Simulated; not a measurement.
Redistribution: C4H9Br + C2H6O → C4H10O + C2H5Br

Species: C4H9Br (2-bromo-2-methylpropane) `CC(C)(C)Br`, singlet; C2H6O (ethanol) `CCO`, singlet; C4H10O (tert-butanol) `CC(C)(C)O`, singlet; C2H5Br (bromoethane) `CCBr`, singlet. The partners trade Br for OH; both sit on C, so the bond types are kept.

Shapes, held fixed at every level: PBE0-D4/def2-TZVP. Flexible molecules stand in one conformer, not always the lowest. Programs: an electronic-structure code. Electronic energies: no zero-point or thermal term.

```
             level                   kind  ΔE (kJ/mol)  less CCSD(T)/def2-TZVPP
     HF/def2-TZVPP           Hartree–Fock        -12.8                     -5.4
 PBE-D4/def2-TZVPP                    GGA         -7.0                     +0.4
PBE0-D4/def2-TZVPP          global hybrid         -7.9                     -0.5
 B2PLYP/def2-TZVPP          double hybrid         -8.8                     -1.4
    MP2/def2-TZVPP    perturbation theory         -4.0                     +3.4
  CCSD(T)/def2-SVP  coupled cluster or CI         -7.7                     -0.3
   CCSD/def2-TZVPP  coupled cluster or CI         -8.6                     -1.2
CCSD(T)/def2-TZVPP  coupled cluster or CI         -7.4                      0.0
```

The highest level, CCSD(T)/def2-TZVPP, gives ΔE = -7.4 kJ/mol; the levels span -12.8 to -4.0. The column of differences is taken from that level and isn't an error. No measured value is set beside it here. Relativity is left out for Br unless named. Correlated rows may include outer-core shells of Br, which these sets cover unevenly.

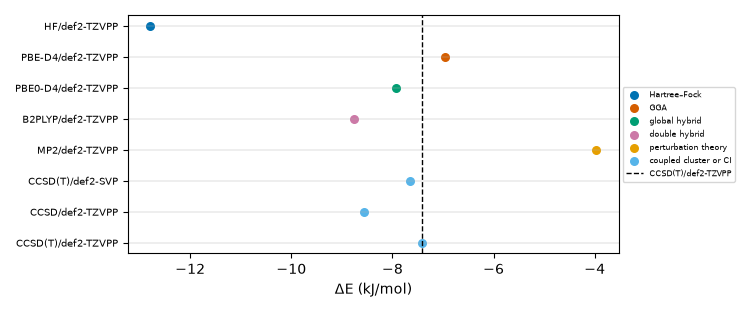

The values of the table, level by level.

Run times: 23 timed runs behind this (inputs of 8 to 15 atoms) took 2 s to 17 min of wall time each (median 6 s), on 2 to 4 threads of AMD EPYC 7R13 or Arm Neoverse V1 (where recorded), plus one NVIDIA H100 GPU for 6 of the runs. Some hosts and some GPUs were shared, and the program was a development build.
